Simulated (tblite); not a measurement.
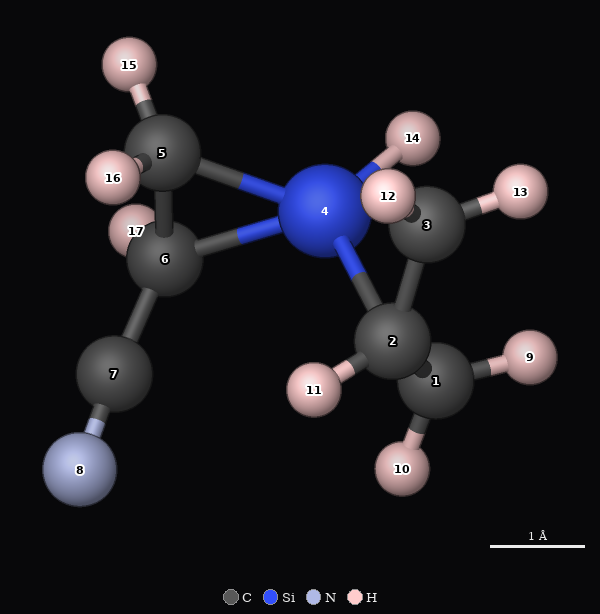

Figure 1. The structure as given in the input (ball-and-stick view, seen at a tilt; atoms are numbered from 1 in the order of the input).

**Run report: C$_{6}$H$_{9}$NSi, relaxed scan**

System: C$_{6}$H$_{9}$NSi, SMILES C=CC[Si@@H]1C[C@@H]1C#N.
Method: GFN2-xTB relaxed scan under a harmonic restraint, gas phase (tblite 0.8.0).

### Input file
```
{"job": {"xc": "GFN2-xTB", "basis": "xTB", "coordinate": [["d", [3, 2], 1], ["d", [3, 0], -1]], "kind": "drive"}, "charge": 0, "multiplicity": 1}
C      1.907208     0.156255     0.119297
C      0.992775     0.281773     1.177473
C      0.344468     1.500782     1.439128
Si    -0.093809     0.698840    -0.527258
C     -1.857696     0.031384    -0.525298
C     -0.856260    -0.890822    -1.300557
C     -0.568213    -2.127316    -0.696999
N     -0.285260    -3.094274    -0.143299
H      2.560839     0.987533    -0.093595
H      2.334072    -0.815334    -0.067797
H      0.597660    -0.624192     1.616294
H     -0.386356     1.538094     2.228377
H      0.900832     2.412912     1.301064
H      0.291331     1.828378    -1.334336
H     -2.623792     0.456210    -1.158407
H     -2.302941    -0.431356     0.348133
H     -1.027260    -0.978014    -2.366046
```

The first line tells a small driver script what to run in tblite; the rest is the geometry in Å.

Machine: 1 CPU thread, shared host.

Command:
```bash
OMP_NUM_THREADS=1 python <driver script> task.json out
```

### Output
```
point  coordinate     E/eV
  0      0.206     -596.11607
  1      0.406     -596.43045
  2      0.564     -596.74373
  3      0.705     -597.01356
  4      0.839     -597.20441
  5      0.972     -597.33017
  6      1.110     -597.40412
  7      1.251     -597.43016
```

### Summary

| quantity | value |
| --- | --- |
| outcome | converged |
| wall time | 3 s |
| peak memory | 0.19 GiB |

Hardware: one thread of Arm Neoverse V1. The machine was shared with other jobs.
